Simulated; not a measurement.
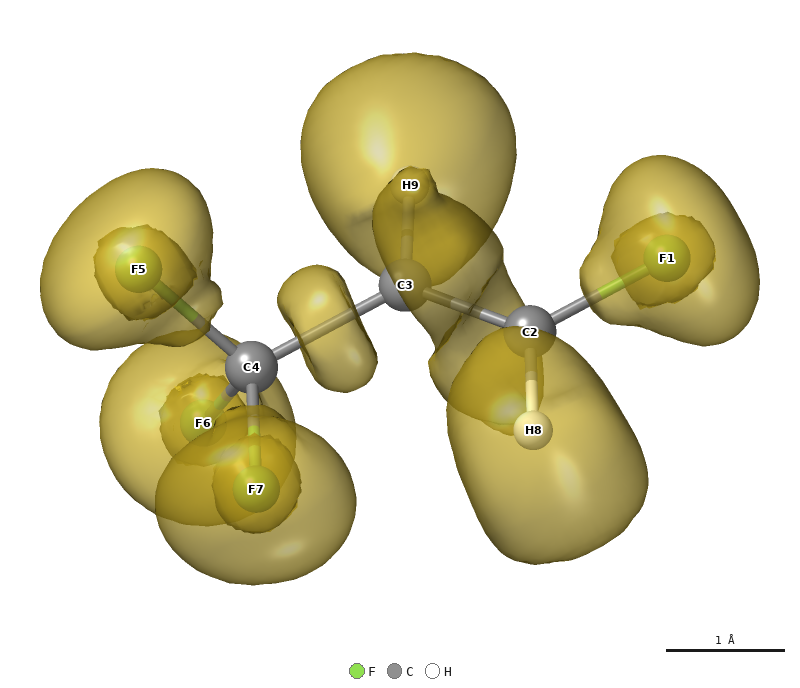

Figure 1: C3H2F4 (SMILES F/C=C/C(F)(F)F). Isosurface of the electron localisation function at 0.75 (yellow), seen at an oblique angle. Core shells and regions of very low density are left out.

Geometry: PBE0-D4/def2-TZVP.

The calculation used an electronic-structure code, isolated molecule in a Gaussian basis; Hartree-Fock.

Input file:

```
crystal:
  periodic: [false, false, false]
  atoms:
    - {symbol: F, position_ang: [0.590290, -2.058840, 1.419150]}
    - {symbol: C, position_ang: [0.552520, -1.156780, 0.448730]}
    - {symbol: C, position_ang: [-0.245360, -0.108770, 0.511630]}
    - {symbol: C, position_ang: [-0.289000, 0.902920, -0.574830]}
    - {symbol: F, position_ang: [-1.519290, 1.000270, -1.099280]}
    - {symbol: F, position_ang: [0.030820, 2.122030, -0.117010]}
    - {symbol: F, position_ang: [0.551000, 0.620850, -1.578300]}
    - {symbol: H, position_ang: [1.230340, -1.380110, -0.366320]}
    - {symbol: H, position_ang: [-0.901340, 0.058430, 1.356220]}
basis:
  gaussian:
    orbitals: def2-SVP
hamiltonian:
  xc: hf
accuracy: high
output: {forces: true, orbitals: {seedname: orbitals}}
```

Command:

```sh
dft run in.yaml --threads 1 --pin off --max-ram 3480MiB --events-out events.jsonl --progress --plain --runs-dir runs
```

Question: What do the ELF domains correspond to?

Answer: The ELF exceeds this value in two regions between bonded C–C atoms (shared pairs), two regions around hydrogen nuclei and four regions on F in which the atom's valence shell and bonds are merged. Profiles from the grid: C–C (1.32 Å): the ELF peaks at about 0.95 between the atoms; a short, multiple covalent bond. C–F (1.33 Å): the ELF peaks at about 0.85 between the atoms: a shared but strongly polarised pair.

Run time: the run behind this (9 atoms in its input) took 8.4 s of wall time on one thread of Arm Neoverse V1. The host was shared with other jobs. The program was a development build.
